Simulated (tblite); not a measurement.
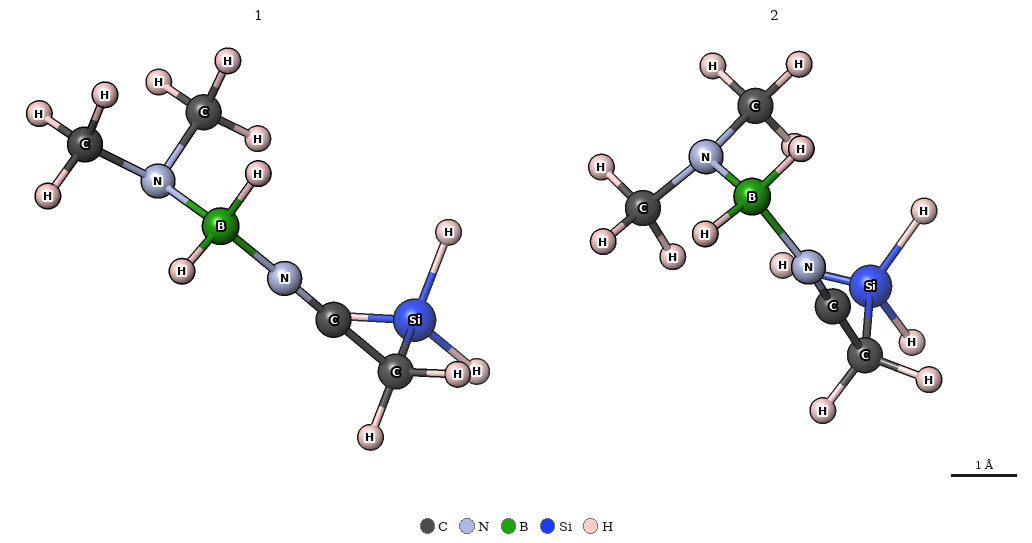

Two geometries of C$_{4}$H$_{13}$BN$_{2}$Si, drawn at one scale. One is the start of a relaxation, the other its converged end. Style: ball-and-stick. Shown from a free direction.

All numbers below come from GFN2-xTB geometry optimisation, gas phase in tblite 0.8.0. 

> Which one is relaxed?

Structure 2 is the relaxed one. After 201 geometry steps the energy has fallen by 52.3 kJ/mol. The atom that moves furthest after the best rigid fit is an H atom (3.01 Å). By element the largest moves are H 3.01 Å, C 1.52 Å, Si 1.08 Å, B 0.81 Å, N 0.77 Å. Some distances before and after: B–N 1.487 → 1.544 Å, C–N 1.484 → 1.431 Å, C–Si 1.876 → 1.930 Å, B–N 1.553 → 1.500 Å. Bond angles that change, for instance: B–N–C 179.1° → 152.8°, C–N–B 110.4° → 118.0°, C–N–B 110.5° → 117.8°.

Cost: the GFN2-xTB geometry optimisation behind this (21 atoms in its input) took 2.9 s (wall time) on one thread of Arm Neoverse N1, with a peak memory of 0.19 GiB. The host was shared with other jobs.
